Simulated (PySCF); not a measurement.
Frequency calculation of CH5FSi

System: CH5FSi, SMILES C[SiH2]F.
Method: PBE0/pcSseg-1 displacements along normal modes, gas phase (PySCF 2.14.0).

The input sets isotopic masses.

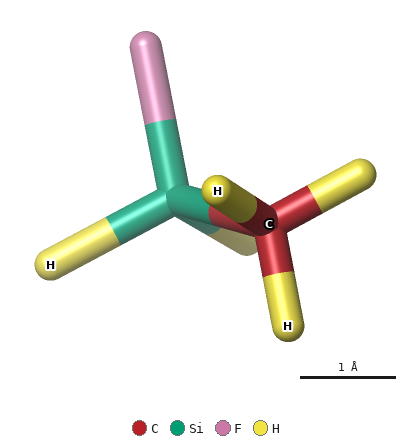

The structure (stick view, seen at an oblique angle).

**Input file**
```
{"job": {"xc": "PBE0", "basis": "pcSseg-1", "grid": 2, "temperatures": [100, 400], "kind": "vib", "mass_numbers": [13, 28, 19, 1, 2, 1, 1, 1]}, "charge": 0, "multiplicity": 1}
C      0.985882     0.068531    -0.030472
Si    -0.863299    -0.090798     0.029221
F     -1.539472     1.128244    -0.811993
H      1.455214    -0.740075     0.543969
H      1.360491     0.010089    -1.058565
H      1.319058     1.020435     0.398166
H     -1.315024    -1.362447    -0.592711
H     -1.366620     0.003670     1.424125
```

The first line tells a small driver script what to run in PySCF; the rest is the geometry in Å.

Machine: 1 CPU thread, shared host.

Run as:
```bash
OMP_NUM_THREADS=1 python <driver script> task.json out
```

**Output**
```
mode    cm-1    km/mol   phi_rrr   E(+)/cm-1  E(-)/cm-1
  1    145.37     0.39       6.3      51.90      56.83
  2    229.06     6.46      -0.7      39.89      43.94
  3    459.03     7.63       1.5      83.77      85.04
  4    665.89     2.15      74.9     123.31     117.03
  5    697.91    53.41      13.5     126.30     125.48
  6    734.16    44.37     -20.2     133.79     131.71
  7    826.64    54.92     -11.7     148.17     149.96
  8    842.31    37.00     172.3     158.99     144.66
  9    960.62   268.88       9.2     175.03     171.28
 10    980.96   162.34     -62.9     176.18     177.49
 11   1189.72    49.64     108.5     218.17     211.44
 12   1254.60     1.51      -4.8     225.35     226.60
 13   1413.28    14.68      74.5     257.70     251.39
 14   2268.43    91.06    -422.5     394.01     424.83
 15   2272.23   103.98     861.4     441.85     379.14
 16   2276.55    80.11     495.0     428.85     393.04
 17   3075.90     1.17    1355.7     604.96     508.10
 18   3131.88     1.59    -566.2     546.09     587.62
```

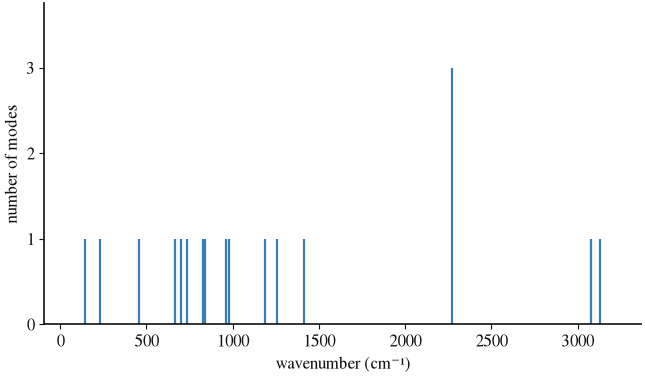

Harmonic vibrational wavenumbers from the force constants; neighbouring modes closer than 14 cm⁻¹ are counted in one stick. 18 modes from 145 to 3132 cm⁻¹, none imaginary.

**Summary**

- outcome: converged
- wavenumbers, lowest and highest: 145 and 3132 cm⁻¹
- wall time: 3.5 min
- peak memory: 0.44 GiB

Hardware: one thread of Intel Xeon Platinum 8488C. The machine was shared with other jobs.
